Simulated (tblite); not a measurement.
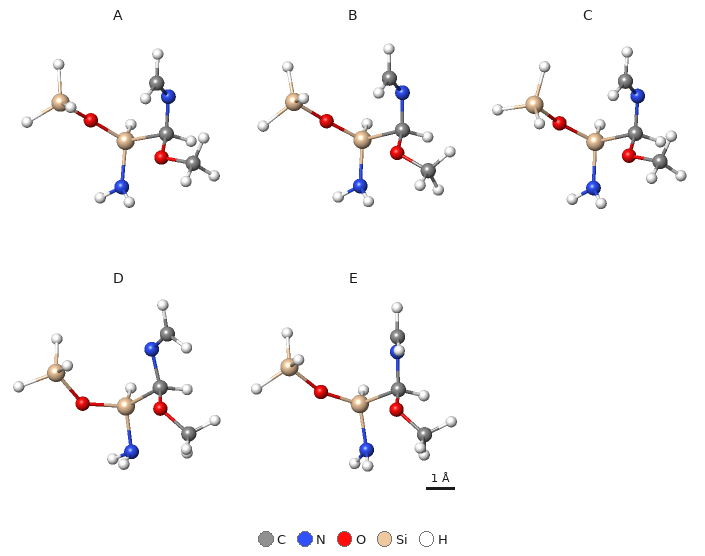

5 geometries from one relaxation of C$_{3}$H$_{12}$N$_{2}$O$_{2}$Si$_{2}$, in shuffled order. Style: ball-and-stick. Shown at a tilt.

These are results of GFN2-xTB geometry optimisation, gas phase (tblite), not measurements. 

**Order the frames from highest to lowest energy.**

D, E, B, A, C. They are steps 0, 28, 74, 139, 208, at +85.5 kJ/mol, +21.0 kJ/mol, +8.29 kJ/mol, +1.96 kJ/mol relative to the last. The energy falls by 85.5 kJ/mol in 208 geometry steps. An H atom moves most after the best rigid fit: 1.65 Å. By element the largest moves are H 1.65 Å, N 0.77 Å, O 0.69 Å, C 0.65 Å, Si 0.53 Å. Among the contacts that change: C–Si 1.990 → 1.924 Å, C–N 1.464 → 1.406 Å, O–Si 1.671 → 1.620 Å, C–O 1.456 → 1.418 Å. Among the angles between lasting bonds that change: Si–O–Si 136.7° → 157.3°, Si–N–H 106.4° → 119.2°, N–Si–O 102.7° → 115.3°. Among other motions, groups turn about C–N by about 65°, C–O by about 65°, O–Si by about 60°.

The GFN2-xTB geometry optimisation behind this (21 atoms in its input) took 3.8 s of wall time on one thread of Arm Neoverse N1, with a peak memory of 0.18 GiB. The host was shared with other jobs.
